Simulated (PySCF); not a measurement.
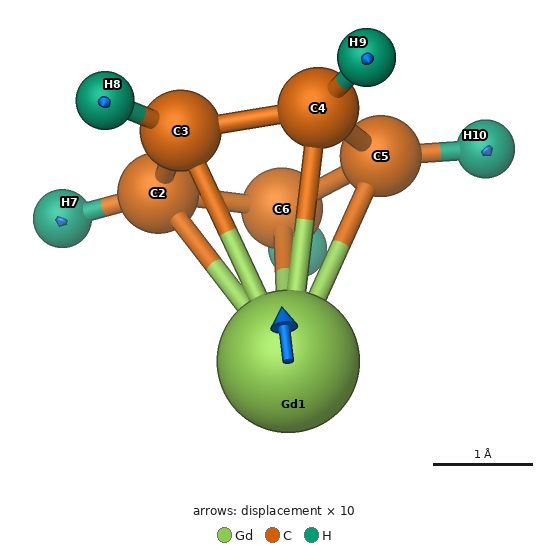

A relaxation of C5H5Gd (charge +2). The starting structure is drawn; blue arrows show the displacements, 10 times their true length. The two geometries are superimposed by the best rigid fit.

A ball-and-stick model, seen from a free direction.

The calculation used RKS PBE0, Gd lcecp-1-SVP with ECP53, C def2-SVP, H def2-SVP; non-relativistic Hamiltonian with scalar-relativistic core potentials; density fitting in PySCF.

Input
```
mol = gto.M(atom='''
Gd     0.00000    -0.00000    -0.66995
C      1.21000    -0.00000     1.62285
C      0.37391     1.15078     1.62285
C     -0.97891     0.71122     1.62285
C     -0.97891    -0.71122     1.62285
C      0.37391    -1.15078     1.62285
H      2.29997    -0.00001     1.67285
H      0.71074     2.18740     1.67285
H     -1.86071     1.35189     1.67285
H     -1.86072    -1.35188     1.67285
H      0.71072    -2.18740     1.67285''',
    basis={'Gd': 'lcecp-1-SVP', 'C': 'def2-SVP', 'H': 'def2-SVP'},
    ecp={'Gd': 'lcecp-1-SVP'},
    charge=2, spin=0)
mf = dft.RKS(mol, xc='PBE0')
mf.grids.atom_grid = (50, 194)  # f atoms: at least (60, 302), unpruned
mf = mf.density_fit()  # Gd AutoAux, C def2-universal-JKFIT, H def2-universal-JKFIT
mf.conv_tol = 1e-08; mf.max_cycle = 55
mf.kernel(dm0)
# quasi-Newton relaxation in Cartesian coordinates to a largest gradient under 0.00045 Eh/bohr, steps kept in the point group
```

Command:
```bash
OMP_NUM_THREADS=2 python run.py
```

Which element moves most?

Gadolinium: up to 0.063 Å, against 0.009 Å for hydrogen.

What happened in the run?

Over 5 geometry steps the energy falls by 0.98 kcal/mol. The largest force component goes from 1.2 to 0.0027 eV/Å. The atom that moves furthest after the best rigid fit is Gd1 (0.063 Å). By element the largest moves are Gd 0.063 Å, H 0.009 Å, C 0.005 Å. Some distances before and after: Gd1–C2 2.592 → 2.533 Å, C2–H7 1.091 → 1.095 Å.

Time and hardware: the PySCF run behind this (11 atoms in its input) took 34 s on 2 threads of Intel Xeon 6975P-C (Granite Rapids). The host was shared, so the time is rough.
